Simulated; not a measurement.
# A Ga vacancy in wurtzite GaN, 95 atoms, charge −3, part 3 of 4

PAW. Earlier steps stand in the parts before.

## (4) Elastic band between the two sites

Input file in.yaml:

```yaml
crystal:
  lattice:
    - [9.548238, 0.000000, 0.000000]
    - [0.000000, 11.025355, 0.000000]
    - [0.000000, 0.000000, 10.371236]
  atoms:
    - { symbol: Ga, position: [0.167690, 0.084454, 0.252466] }
    - { symbol: Ga, position: [0.166988, 0.083960, 0.749431] }
    - { symbol: Ga, position: [0.000047, 0.334926, 0.253478] }
    - { symbol: Ga, position: [0.000064, 0.334197, 0.748574] }
    # ... 3 atom lines left out here ...
    - { symbol: Ga, position: [0.337128, 0.334860, 0.746506] }
    # ... 6 atom lines left out here ...
    - { symbol: Ga, position: [0.664758, 0.334042, 0.254535] }
    - { symbol: Ga, position: [0.663018, 0.334844, 0.746352] }
    # ... 1 atom line left out here ...
    - { symbol: Ga, position: [0.500048, 0.579371, 0.746088] }
    # ... 10 atom lines left out here ...
    - { symbol: Ga, position: [0.173148, 0.414828, 0.498462] }
    # ... 3 atom lines left out here ...
    - { symbol: Ga, position: [0.665627, 0.170748, 0.498227] }
    # ... 25 atom lines left out here ...
    - { symbol: N, position: [0.500097, 0.416382, 0.704489] }
    # ... 18 atom lines left out here ...
    - { symbol: N, position: [0.321151, 0.325920, 0.432632] }
    # ... 7 atom lines left out here ...
    - { symbol: N, position: [0.679071, 0.325864, 0.432584] }
    # ... 1 atom line left out here ...
    - { symbol: N, position: [0.500072, 0.598705, 0.432134] }
    # ... 7 atom lines left out here ...
  symmetry: { detect: false }
kpoints:
  mp_grid: { grid: [1, 1, 1], shift: [0.25, 0.25, 0.25] }
hamiltonian:
  xc: pbesol
total_charge: -3
scf:
  occupations: { method: fermi_dirac, width: 0.01 }
neb:
  images: 5
  f_tol: 0.06
  max_iterations: 90
  relax_end_points: true
  final_atoms:
    - { symbol: Ga, position: [0.167690, 0.084454, 0.252466] }
    - { symbol: Ga, position: [0.166988, 0.083960, 0.749431] }
    - { symbol: Ga, position: [0.000047, 0.334926, 0.253478] }
    - { symbol: Ga, position: [0.000064, 0.334197, 0.748574] }
    # ... 3 atom lines left out here ...
    - { symbol: Ga, position: [0.337128, 0.334860, 0.746506] }
    # ... 6 atom lines left out here ...
    - { symbol: Ga, position: [0.664758, 0.334042, 0.254535] }
    - { symbol: Ga, position: [0.663018, 0.334844, 0.746352] }
    # ... 1 atom line left out here ...
    - { symbol: Ga, position: [0.500000, 0.416670, 0.499850] }
    # ... 10 atom lines left out here ...
    - { symbol: Ga, position: [0.173148, 0.414828, 0.498462] }
    # ... 3 atom lines left out here ...
    - { symbol: Ga, position: [0.665627, 0.170748, 0.498227] }
    # ... 25 atom lines left out here ...
    - { symbol: N, position: [0.500097, 0.416382, 0.704489] }
    # ... 18 atom lines left out here ...
    - { symbol: N, position: [0.321151, 0.325920, 0.432632] }
    # ... 7 atom lines left out here ...
    - { symbol: N, position: [0.679071, 0.325864, 0.432584] }
    # ... 1 atom line left out here ...
    - { symbol: N, position: [0.500072, 0.598705, 0.432134] }
    # ... 7 atom lines left out here ...
```

Started as:

```
$ dft run in.yaml --threads 4 --pin off --max-ram 42750MiB --runs-dir r --events-out ev --progress --plain --backend cuda --devices 0, --max-vram 37GiB
```

Standard output:

```text
Pseudopotentials: kind: paw
Functional definition: PBEsol
  exchange = pbesol_x
  correlation = pbesol_c
parallel-image band execution: 3 concurrent image workers
NEB image 0
Crystal: 95 atoms, lattice volume = 1091.808 Å³
Basis set: ecut = 420 eV, 21341 PW (Γ), exchange–correlation on 128×150×144 points (8 copies of the dense FFT grid, shifted against one another)
Bands: 522, of which v1, the nominal top of the filled ones, is band 427 counted from 1 (426 counted from 0)
Symmetry: 1 space group operations
k-points: 1
Non-local potential: Ga, projectors of the file, l = 0: 2, l = 1: 2, l = 2: 3, l = 3: 1
Non-local potential: N, projectors of the file, l = 0: 2, l = 1: 2, l = 2: 1
PAW form: soft (Blöchl's): semilocal exchange-correlation on the pseudo side does not see the compensation charge
PAW frozen core: Ga, regenerated for the run's functional, and the local potential with it (the file was generated under x = pbe(κ = 0.804, μ = 0.2195149727645171), c = pbe(β = 0.06672455060314922))
PAW frozen core: N, regenerated for the run's functional, and the local potential with it (the file was generated under x = pbe(κ = 0.804, μ = 0.2195149727645171), c = pbe(β = 0.06672455060314922))
PAW one-centre angular grid: Ga, 590 points (default); XC on 64 Gauss nodes
PAW one-centre angular grid: N, 110 points (default); XC on 64 Gauss nodes
Initial density: superposition of atomic densities (neutral atoms scaled as one to the charged cell's electrons: chi_scale 0, normalization atom), corrected by the library's trained network
Initial wavefunctions: pseudopotential atomic-orbital guess
Functional: x = pbesol(κ = 0.804, μ = 0.12345679012345678), c = pbesol(β = 0.046)
SCF iter   1: F=—  HF=-194117.508999 eV  |F-HF|=—  |Δ(HF+E_count)|=         —  Δρ=2.31e-2  dr2=4.03e0  ethr=1.77e-3  ⟨swp⟩=6.0  Hψ=1930  notcnv=0
preconditioner: auto → Resta (q_TF=auto, 2.619 Å⁻¹)  ε∞=5.1  [insulator: Δε(μ)=2.331 eV  Ē_g=16.168 eV  σ=0.010 eV  W_gap=1.00  n_scr=330 (ndim 8)  ℏωp=32.8 eV  f_vac=0.014  D(μ)=0.00/eV (n_scr^D=0)  ε∞_Penn≈5.1]
SCF iter   2: F=—  HF=-194116.179419 eV  |F-HF|=—  |Δ(HF+E_count)|=    1.33e0  Δρ=6.51e-3  dr2=4.19e-1  ethr=4.72e-4  ⟨swp⟩=2.0  Hψ=941  notcnv=0  defer=90
SCF iter   3: F=—  HF=-194116.003794 eV  |F-HF|=—  |Δ(HF+E_count)|=   1.76e-1  Δρ=2.90e-3  dr2=1.18e-1  ethr=4.91e-5  ⟨swp⟩=2.0  Hψ=820  notcnv=0  defer=90
SCF iter   4: F=—  HF=-194115.978720 eV  |F-HF|=—  |Δ(HF+E_count)|=   2.51e-2  Δρ=1.06e-3  dr2=1.39e-2  ethr=1.39e-5  ⟨swp⟩=2.0  Hψ=821  notcnv=0  defer=90
SCF iter   5: F=—  HF=-194115.978980 eV  |F-HF|=—  |Δ(HF+E_count)|=   2.60e-4  Δρ=5.39e-4  dr2=2.72e-3  ethr=1.63e-6  ⟨swp⟩=2.0  Hψ=1026  notcnv=0  defer=90
SCF iter   6: F=—  HF=-194115.980450 eV  |F-HF|=—  |Δ(HF+E_count)|=   1.47e-3  Δρ=1.26e-4  dr2=2.60e-4  ethr=3.19e-7  ⟨swp⟩=2.0  Hψ=815  notcnv=0  defer=90
SCF iter   7: F=—  HF=-194115.979155 eV  |F-HF|=—  |Δ(HF+E_count)|=   1.30e-3  Δρ=8.65e-5  dr2=8.68e-5  ethr=3.04e-8  ⟨swp⟩=2.0  Hψ=818  notcnv=0  defer=90
SCF iter   8: F=—  HF=-194115.981168 eV  |F-HF|=—  |Δ(HF+E_count)|=   2.01e-3  Δρ=2.20e-5  dr2=7.87e-6  ethr=1.02e-8  ⟨swp⟩=2.0  Hψ=816  notcnv=0  defer=90
SCF iter   9: F=—  HF=-194115.981170 eV  |F-HF|=—  |Δ(HF+E_count)|=   2.46e-6  Δρ=1.38e-5  dr2=2.34e-6  ethr=9.22e-10  ⟨swp⟩=3.0  Hψ=860  notcnv=0  defer=90
SCF iter  10: F=—  HF=-194115.981170 eV  |F-HF|=—  |Δ(HF+E_count)|=   1.97e-7  Δρ=3.29e-6  dr2=1.76e-7  ethr=2.74e-10  ⟨swp⟩=2.0  Hψ=832  notcnv=0  defer=90
SCF iter  11: F=-194115.981170 eV  HF=-194115.981170 eV  |F-HF|=4.40e-8  |Δ(HF+E_count)|=   1.59e-7  Δρ=1.92e-6  dr2=4.10e-8  ethr=1.17e-11  ⟨swp⟩=4.0  Hψ=1763  notcnv=0
SCF 1 converged in 11 iterations: F = -194115.981170 eV  dr2 = 4.10e-8
NSCF: frozen V_eff on 1 k-points
NEB image 6
SCF iter   1: F=—  HF=-194115.053273 eV  |F-HF|=—  |Δ(HF+E_count)|=         —  Δρ=2.49e-2  dr2=6.13e0  ethr=1.77e-3  ⟨swp⟩=6.0  Hψ=1930  notcnv=0
preconditioner: auto → Resta (q_TF=auto, 2.619 Å⁻¹)  ε∞=5.1  [insulator: Δε(μ)=2.063 eV  Ē_g=16.124 eV  σ=0.010 eV  W_gap=1.00  n_scr=330 (ndim 8)  ℏωp=32.8 eV  f_vac=0.011  D(μ)=0.00/eV (n_scr^D=0)  ε∞_Penn≈5.1]
SCF iter   2: F=—  HF=-194113.358475 eV  |F-HF|=—  |Δ(HF+E_count)|=    1.69e0  Δρ=8.15e-3  dr2=6.61e-1  ethr=7.18e-4  ⟨swp⟩=3.0  Hψ=1035  notcnv=0  defer=87
SCF iter   3: F=—  HF=-194113.114472 eV  |F-HF|=—  |Δ(HF+E_count)|=   2.44e-1  Δρ=3.53e-3  dr2=2.37e-1  ethr=7.73e-5  ⟨swp⟩=2.0  Hψ=992  notcnv=0  defer=87
SCF iter   4: F=—  HF=-194113.059507 eV  |F-HF|=—  |Δ(HF+E_count)|=   5.50e-2  Δρ=1.38e-3  dr2=2.50e-2  ethr=2.77e-5  ⟨swp⟩=3.0  Hψ=827  notcnv=0  defer=87
SCF iter   5: F=—  HF=-194113.059190 eV  |F-HF|=—  |Δ(HF+E_count)|=   3.17e-4  Δρ=7.78e-4  dr2=5.97e-3  ethr=2.93e-6  ⟨swp⟩=2.0  Hψ=992  notcnv=0  defer=87
SCF iter   6: F=—  HF=-194113.060802 eV  |F-HF|=—  |Δ(HF+E_count)|=   1.61e-3  Δρ=3.73e-4  dr2=1.68e-3  ethr=6.99e-7  ⟨swp⟩=2.0  Hψ=869  notcnv=0  defer=87
SCF iter   7: F=—  HF=-194113.061284 eV  |F-HF|=—  |Δ(HF+E_count)|=   4.82e-4  Δρ=8.72e-5  dr2=1.04e-4  ethr=1.96e-7  ⟨swp⟩=2.0  Hψ=862  notcnv=0  defer=87
NSCF: frozen V_eff on 1 k-points
NEB end point (image 0): max|allowed force component| = 9.450e-3 eV/Å (the criterion of neb.relax_end_points is 1.200e-2)
NEB end point (image 6): max|allowed force component| = 3.211e0 eV/Å (the criterion of neb.relax_end_points is 1.200e-2)
NEB image 0, for its relaxation
Initial density: handed on by an earlier stage of this run
Initial wavefunctions: those handed on with the density
[... from here the SCF cycle lines were not kept, up to the last twenty ...]
preconditioner: auto → Resta (q_TF=auto, 2.619 Å⁻¹)  ε∞=5.0  [insulator: Δε(μ)=1.896 eV  Ē_g=16.503 eV  σ=0.010 eV  W_gap=1.00  n_scr=330 (ndim 8)  ℏωp=32.8 eV  f_vac=0.011  D(μ)=0.00/eV (n_scr^D=0)  ε∞_Penn≈5.0]
NEB image 0
NSCF: frozen V_eff on 1 k-points
NEB end point (image 0): relaxed in 3 SCF iterations, 0.000000 eV lower, largest move of an atom 0.000 Å; not tested for a saddle point
NEB image 6, for its relaxation
preconditioner: auto → Resta (q_TF=auto, 2.619 Å⁻¹)  ε∞=5.0  [insulator: Δε(μ)=1.141 eV  Ē_g=16.455 eV  σ=0.010 eV  W_gap=1.00  n_scr=330 (ndim 8)  ℏωp=32.8 eV  f_vac=0.007  D(μ)=0.00/eV (n_scr^D=0)  ε∞_Penn≈5.0]
NEB image 6, for its relaxation
preconditioner: auto → Resta (q_TF=auto, 2.619 Å⁻¹)  ε∞=5.0  [insulator: Δε(μ)=1.690 eV  Ē_g=16.485 eV  σ=0.010 eV  W_gap=1.00  n_scr=330 (ndim 8)  ℏωp=32.8 eV  f_vac=0.008  D(μ)=0.00/eV (n_scr^D=0)  ε∞_Penn≈5.0]
NEB image 6, for its relaxation
preconditioner: auto → Resta (q_TF=auto, 2.619 Å⁻¹)  ε∞=5.0  [insulator: Δε(μ)=1.861 eV  Ē_g=16.506 eV  σ=0.010 eV  W_gap=1.00  n_scr=330 (ndim 8)  ℏωp=32.8 eV  f_vac=0.011  D(μ)=0.00/eV (n_scr^D=0)  ε∞_Penn≈5.0]
NEB image 6, for its relaxation
preconditioner: auto → Resta (q_TF=auto, 2.619 Å⁻¹)  ε∞=5.0  [insulator: Δε(μ)=1.882 eV  Ē_g=16.503 eV  σ=0.010 eV  W_gap=1.00  n_scr=330 (ndim 8)  ℏωp=32.8 eV  f_vac=0.010  D(μ)=0.00/eV (n_scr^D=0)  ε∞_Penn≈5.0]
NEB image 6, for its relaxation
NEB image 6, for its relaxation
preconditioner: auto → Resta (q_TF=auto, 2.619 Å⁻¹)  ε∞=5.0  [insulator: Δε(μ)=1.891 eV  Ē_g=16.503 eV  σ=0.010 eV  W_gap=1.00  n_scr=330 (ndim 8)  ℏωp=32.8 eV  f_vac=0.010  D(μ)=0.00/eV (n_scr^D=0)  ε∞_Penn≈5.0]
NEB image 6
preconditioner: auto → Resta (q_TF=auto, 2.619 Å⁻¹)  ε∞=5.0  [insulator: Δε(μ)=1.894 eV  Ē_g=16.503 eV  σ=0.010 eV  W_gap=1.00  n_scr=330 (ndim 8)  ℏωp=32.8 eV  f_vac=0.010  D(μ)=0.00/eV (n_scr^D=0)  ε∞_Penn≈5.0]
NSCF: frozen V_eff on 1 k-points
NEB end point (image 6): relaxed in 48 SCF iterations, 2.915855 eV lower, largest move of an atom 0.288 Å; not tested for a saddle point
NEB image 1
preconditioner: auto → Resta (q_TF=auto, 2.619 Å⁻¹)  ε∞=5.1  [insulator: Δε(μ)=2.314 eV  Ē_g=16.166 eV  σ=0.010 eV  W_gap=1.00  n_scr=330 (ndim 8)  ℏωp=32.8 eV  f_vac=0.013  D(μ)=0.00/eV (n_scr^D=0)  ε∞_Penn≈5.1]
NEB image 2
preconditioner: auto → Resta (q_TF=auto, 2.619 Å⁻¹)  ε∞=5.1  [insulator: Δε(μ)=2.224 eV  Ē_g=16.171 eV  σ=0.010 eV  W_gap=1.00  n_scr=330 (ndim 8)  ℏωp=32.8 eV  f_vac=0.012  D(μ)=0.00/eV (n_scr^D=0)  ε∞_Penn≈5.1]
NEB image 3
preconditioner: auto → Resta (q_TF=auto, 2.619 Å⁻¹)  ε∞=5.1  [insulator: Δε(μ)=2.184 eV  Ē_g=16.177 eV  σ=0.010 eV  W_gap=1.00  n_scr=330 (ndim 8)  ℏωp=32.8 eV  f_vac=0.011  D(μ)=0.00/eV (n_scr^D=0)  ε∞_Penn≈5.1]
NEB image 4
preconditioner: auto → Resta (q_TF=auto, 2.619 Å⁻¹)  ε∞=5.1  [insulator: Δε(μ)=2.309 eV  Ē_g=16.172 eV  σ=0.010 eV  W_gap=1.00  n_scr=330 (ndim 8)  ℏωp=32.8 eV  f_vac=0.012  D(μ)=0.00/eV (n_scr^D=0)  ε∞_Penn≈5.1]
NEB image 5
preconditioner: auto → Resta (q_TF=auto, 2.619 Å⁻¹)  ε∞=5.1  [insulator: Δε(μ)=2.344 eV  Ē_g=16.166 eV  σ=0.010 eV  W_gap=1.00  n_scr=330 (ndim 8)  ℏωp=32.8 eV  f_vac=0.013  D(μ)=0.00/eV (n_scr^D=0)  ε∞_Penn≈5.1]
NEB iter   1: max|band force component| = 5.353e1 eV/Å  barrier→ = 14.1603 eV  barrier← = 14.1563 eV  Δτ_max = 0.1911 Å  (83 SCF iters)
[... from here on, the SCF cycles and remarks between the steps are left out ...]
NEB iter   2: max|band force component| = 1.404e1 eV/Å  barrier→ = 4.1015 eV  barrier← = 4.0975 eV  Δτ_max = 0.1069 Å  (48 SCF iters)
NEB iter   3: max|band force component| = 7.244e0 eV/Å  barrier→ = 2.7213 eV  barrier← = 2.7174 eV  Δτ_max = 0.0903 Å  (42 SCF iters)
NEB iter   4: max|band force component| = 3.010e0 eV/Å  barrier→ = 2.0725 eV  barrier← = 2.0686 eV  Δτ_max = 0.0344 Å  (40 SCF iters)
NEB iter   5: max|band force component| = 1.417e0 eV/Å  barrier→ = 1.9441 eV  barrier← = 1.9402 eV  Δτ_max = 0.0358 Å  (36 SCF iters)
NEB iter   6: max|band force component| = 1.049e0 eV/Å  barrier→ = 1.9094 eV  barrier← = 1.9055 eV  CI = image 4  Δτ_max = 0.1993 Å  (33 SCF iters)
NEB iter   7: max|band force component| = 6.335e-1 eV/Å  barrier→ = 2.1092 eV  barrier← = 2.1053 eV  CI = image 4  Δτ_max = 0.0817 Å  (41 SCF iters)
NEB iter   8: max|band force component| = 4.790e-1 eV/Å  barrier→ = 2.1176 eV  barrier← = 2.1136 eV  CI = image 4  Δτ_max = 0.0203 Å  (38 SCF iters)
NEB iter   9: max|band force component| = 1.333e-1 eV/Å  barrier→ = 2.1163 eV  barrier← = 2.1123 eV  CI = image 4  Δτ_max = 0.0089 Å  (32 SCF iters)
NEB iter  10: max|band force component| = 3.124e-2 eV/Å  barrier→ = 2.1160 eV  barrier← = 2.1121 eV  CI = image 4  Δτ_max = 0.0000 Å  (315 SCF iters)
SCF converged after 6 iterations
Free energy (F): -194113.865133 eV
Harris-Foulkes:  -194113.865133 eV  (|F-HF|=2.04e-10)
Internal energy: -194113.865133 eV  (E = F + TS)
E sigma→0 (E₀):  -194113.865133 eV
Fermi energy:    11.183063 eV
--- Per-component energies (eV) ---
  E_band       = -499.070611
  E_kinetic    = 11768.934682
  E_local      = -93367.151850  (includes V_loc(G=0)·N_el)
  E_nonlocal   = 22402.458615
  E_hartree    = 42829.165988
  E_xc         = -6092.224162
  E_vxc        = -6407.498310  (∫ρ·V_xc dr)
  E_paw        = -97689.498213  (= ΣΔE_a)
  E_vpaw       = -20554.146900  (= ΣTr[D̂ρ^β])
  E_aug_tail   = 0.001770  (compensation charges beyond the density's cutoff)
  E_ewald      = -74007.460664
  E_core_change = 41.908701  (= ΣΔE_core)
  E_smearing   = -0.000000  (= −TS)
  E_closure    = 0.000000  (closes the sum)
  E_deformation_potential = -53.393108  (in the stress; not in F)
  Σ components = -194113.865133   (vs F -194113.865133, Δ=0.00e0)
--- Forces (eV/Å), atoms counted from 1 ---
  atom   1  Ga     0.00030337    -0.00037224    -0.00060497
  atom   2  Ga    -0.00139075    -0.00102352     0.00073254
[... 5 atoms left out ...]
  atom   8  Ga    -0.00209687    -0.00763969    -0.00405179
[... 6 atoms left out ...]
  atom  15  Ga    -0.00112432    -0.00083349     0.00040322
  atom  16  Ga     0.00215537    -0.00765752    -0.00403012
  atom  17  Ga    -0.00003049    -0.00407358    -0.00063820
  atom  18  Ga     0.00014986     0.00081961     0.00493942
[... 8 atoms left out ...]
  atom  27  Ga    -0.00165844     0.00016808    -0.00429454
[... 1 atom left out ...]
  atom  29  Ga     0.00052850    -0.00094929    -0.00134754
[... 3 atoms left out ...]
  atom  33  Ga     0.00167395     0.00007558    -0.00429626
[... 1 atom left out ...]
  atom  35  Ga     0.00000867     0.00353608    -0.00468648
[... 23 atoms left out ...]
  atom  59  N     -0.00011706     0.01504337    -0.00401591
[... 18 atoms left out ...]
  atom  78  N      0.00094426    -0.00124502     0.00231953
[... 7 atoms left out ...]
  atom  86  N     -0.00109565    -0.00109606     0.00244233
[... 1 atom left out ...]
  atom  88  N     -0.00001350    -0.00265557     0.00306619
[... 7 atoms left out ...]
  max |Σ_I F_I| component: 2.10e-5 eV/Å
--- Band table (eV) ---
  k-point 0: bands = [... 415 lower levels ..., "8.7125", "8.7750", "8.8163", "8.8372", "8.8894", "8.9484", "9.1000", "9.2335", "9.5380", "9.7044", "9.7911", "10.1150", "12.2511", "13.2448", "13.3741", "13.4450", "13.5337", "13.6417", "13.7106", "13.8226", "13.9544", "14.0374", "14.0925", "14.1045", ... 83 higher levels ...]
--- NEB band (7 images, 10 band iterations, 708 SCF iterations, 51 more in tests of the images' electronic states and relaxations of end points) ---
  forward barrier  = 2.116037 eV
  backward barrier = 2.112104 eV
  lagrangian_above_aufbau_ev (what the smearing adds, to first order; not taken off the barriers): saddle image -0.000000 eV, end points -0.000000 and -0.000000 eV
  climbing image's point = a first-order saddle point (lowest curvatures found: -5.07 and 0.90 eV/Å²)
  energies are F+E_penalty+E_count in eV, relative to image 0
  image     s (Å)  Δ vs image 0  max|band force component| (eV/Å)
      0    0.0000      0.000000                                 —
      1    0.5392      0.461604                          8.042e-3
      2    1.0781      0.989625                          3.124e-2
      3    1.6170      1.560984                          9.665e-3
  *   4    2.1557      2.116037                          1.519e-2
      5    2.9052      0.897474                          7.225e-3
      6    3.6548      0.003933                                 —
  saddle-point geometry (image 4):
  cell:  # Å, volume = 1091.8082 Å³
    - [9.548238, 0.0, 0.0]
    - [0.0, 11.025355, 0.0]
    - [0.0, 0.0, 10.371236]
  atoms:
    - { symbol: Ga, position: [0.16702126638161482, 0.08427559009204515, 0.2519273510589243] }
    - { symbol: Ga, position: [0.1665898303312715, 0.07913769702767529, 0.7501801022904375] }
[... 5 atoms left out ...]
    - { symbol: Ga, position: [0.33070471305328947, 0.3285743098140066, 0.753210902730205] }
[... 6 atoms left out ...]
    - { symbol: Ga, position: [0.6647558609517148, 0.33489560932468176, 0.2582430524090985] }
    - { symbol: Ga, position: [0.6694227505825582, 0.32844321540580684, 0.7531085243390871] }
[... 12 atoms left out ...]
    - { symbol: Ga, position: [0.1695865464270324, 0.41682961799072465, 0.4998856734648513] }
[... 3 atoms left out ...]
    - { symbol: Ga, position: [0.6654221606965975, 0.17486586530249074, 0.5011592483200091] }
[... 25 atoms left out ...]
    - { symbol: N, position: [0.5001063484384389, 0.39909709242841346, 0.7118162741859763] }
[... 18 atoms left out ...]
    - { symbol: N, position: [0.32915687200740334, 0.3356488714576311, 0.4406010347999605] }
[... 7 atoms left out ...]
    - { symbol: N, position: [0.6709056318610235, 0.3357464367458373, 0.4406624864916129] }
[... 1 atom left out ...]
    - { symbol: N, position: [0.5000645515363222, 0.6019194588927574, 0.43721558547575445] }
[... 7 atoms left out; the next input holds them all, rounded ...]
```

Wall time 2.2 min (1 × NVIDIA H100 80GB HBM3 with 4 threads of AMD EPYC 7R13, shared host); peak host memory 2.4 GiB.

The converged band, image by image:

```tsv
image	path (Å)	energy (eV)	Ga18: x	y	z (Å)
0	0.00	0.000	4.775	6.388	7.738
1	0.54	0.462	4.775	6.294	7.325
2	1.08	0.990	4.775	6.192	6.840
3	1.62	1.561	4.776	5.931	6.422
4	2.16	2.116	4.776	5.560	6.058
5	2.91	0.897	4.776	5.019	5.596
6	3.65	0.004	4.776	4.614	5.230
```

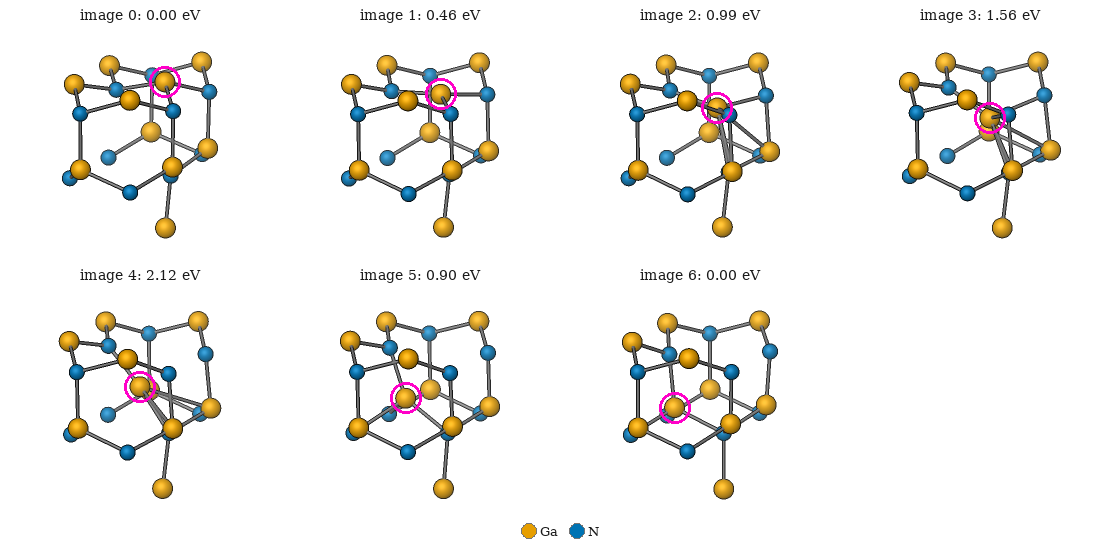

The atoms about the path in each image; Ga18 is ringed.

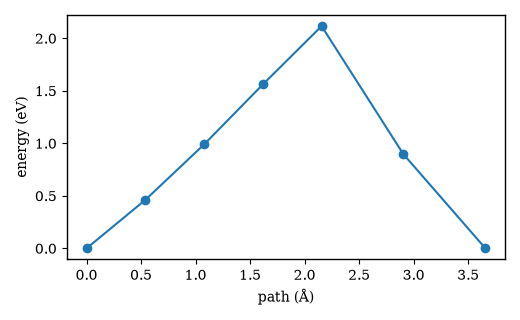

Energy along the path.

At the highest image the nearest atoms to Ga18 are N59 at 1.76 Å, N88 at 1.87 Å, N67 at 2.57 Å, N61 at 2.57 Å, Ga42 at 2.71 Å.

The barrier read from these images is 2.12 eV, at the single k point (¼, ¼, ¼) in a cell of 95 atoms.

(Part 3 of 4 ends here.)
